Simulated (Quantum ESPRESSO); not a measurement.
# Band gap under strain: honeycomb InAs monolayer

Runs of a honeycomb InAs monolayer, by PBE in Quantum ESPRESSO; each point is a run of its own. Spin–orbit coupling is left out.

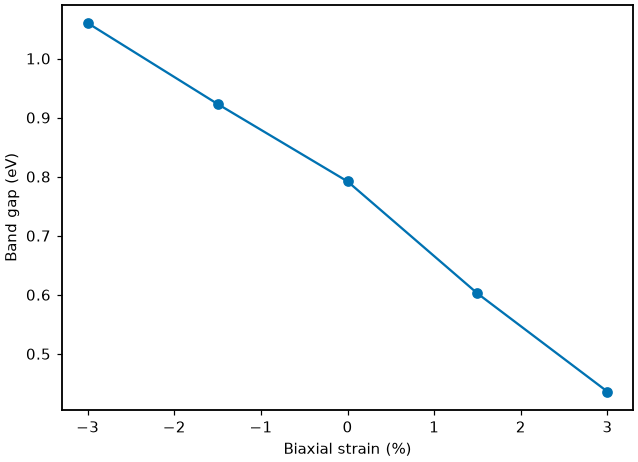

The gap is 0.79 eV in the starting cell, from which the strain counts, 1.06 eV at −3 % and 0.44 eV at +3 %. The gaps are taken between the mesh's k-points, so a finer mesh can make them a little smaller.

```
Biaxial strain (%)  Band gap (eV)
                −3           1.06
              −1.5          0.923
                 0          0.792
               1.5          0.602
                 3          0.436
```

Unless a measurement is named, the values are calculated.

The run (Quantum ESPRESSO, whole script of 5 runs, PBE, InAs, k-mesh 12×12×1, cutoff 40 Ry) took 3.4 min on 2 MPI ranks of Arm Neoverse V2, shared host.

[This study's Quantum ESPRESSO runs used version 7.5.]
